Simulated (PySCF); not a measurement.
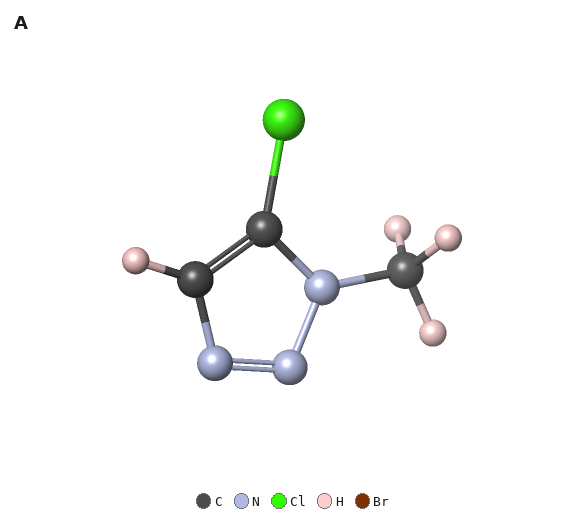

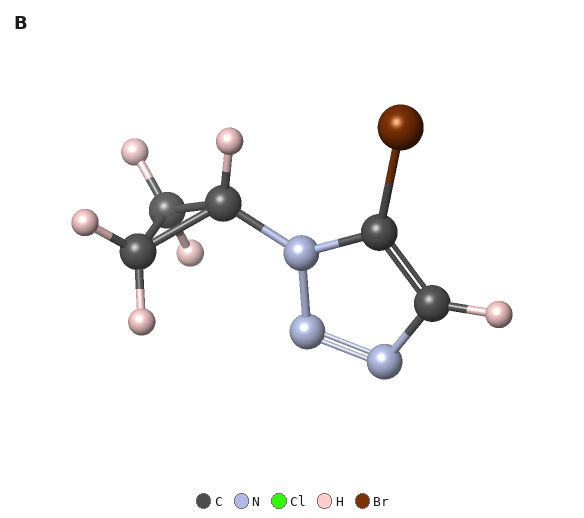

Two related species, optimised with GFN2-xTB; properties computed with PySCF 2.14.0. Both: charge 0, singlet.

Question. Identify both.

Answer. A is C3H4ClN3 (Cn1nncc1Cl), B is C5H6BrN3 (Brc1cnnn1C1CC1).

Compare them. With B3LYP/def2-SVPD: dipole moment (D), HOMO–LUMO gap (eV), HOMO energy (Kohn–Sham orbital) (eV), lowest vertical singlet excitation (eV), mean static polarisability (bohr³).

```tsv
quantity	A	B
dipole moment (D)	3.59	3.57
HOMO–LUMO gap (eV)	6.78	6.43
HOMO energy (Kohn–Sham orbital) (eV)	−7.36	−7.23
lowest vertical singlet excitation (eV)	5.54	5.30
mean static polarisability (bohr³)	68.3	97.1
```

Each is one conformer, and no frequency run is at hand to confirm it as a minimum.

The geometry is semi-empirical. Around Br such bond lengths and angles can be off by a tenth of an ångström or more and by several degrees, and values that hang on the shape move with them.

Time and hardware: of two timed runs behind this (TDDFT B3LYP/def2-SVPD; inputs of 11 to 15 atoms), the shorter took 27 s of wall time and the longer 61 s, on one thread of Arm Neoverse V2 (where recorded). Some hosts were shared, so the times are rough.
